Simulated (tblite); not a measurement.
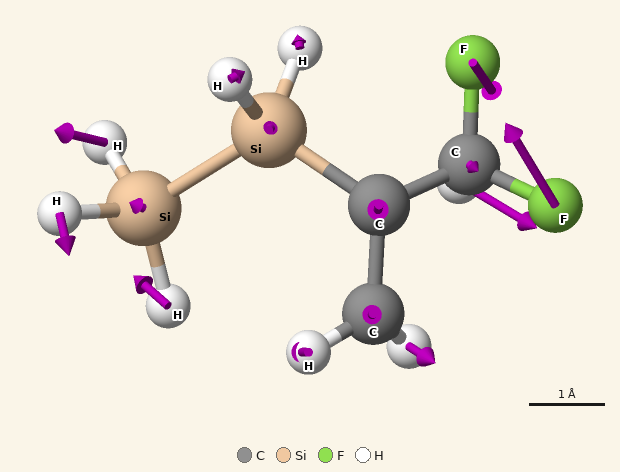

This is a relaxation of C3H8F2Si2 (charge −1, multiplicity 2). The starting structure is drawn; purple arrows show the displacements, at their true length. The two geometries are superimposed by the best rigid fit.

A ball-and-stick model, seen face on.

Computed with GFN2-xTB geometry optimisation, gas phase (tblite 0.8.0). 

### Describe the change and its energy.

Over 167 geometry steps the energy falls by 1.016 eV. The largest move after the best rigid fit is that of an H atom, 1.61 Å. By element the largest moves are H 1.61 Å, F 1.52 Å, C 0.66 Å, Si 0.25 Å. Near-neighbour distances that change, for instance: Si–Si 2.198 → 2.283 Å, C–C 1.467 → 1.402 Å, C–C 1.513 → 1.461 Å, H–Si 1.487 → 1.525 Å. Among the angles between lasting bonds that change: Si–Si–H 108.4° → 119.4°, C–Si–H 110.0° → 120.7°, H–Si–H 111.5° → 101.9°. Among other motions, groups turn about Si–Si by about 25°.

Cost: the GFN2-xTB geometry optimisation behind this (15 atoms in its input) took 1 s of wall time on one thread of Arm Neoverse V2, with a peak memory of 0.18 GiB. The host was shared with other jobs.
